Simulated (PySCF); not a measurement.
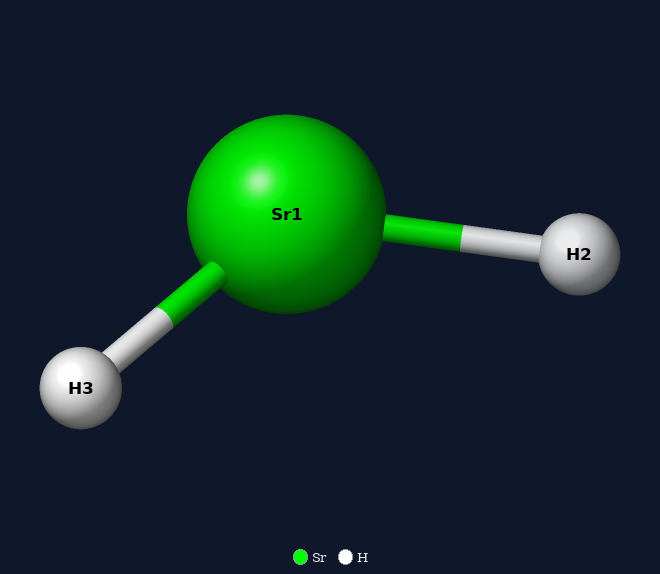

Numbered structure. Computed geometry: PBE0/x2c-TZVP (spin-free X2C) optimisation.

Give the bond lengths.

```json
{"bond": "Sr1–H2", "length (Å)": "2.153"}
{"bond": "Sr1–H3", "length (Å)": "2.153"}
```

The calculation behind this (3 atoms in its input) took 9.3 s (wall time) on 4 threads (processor not recorded).
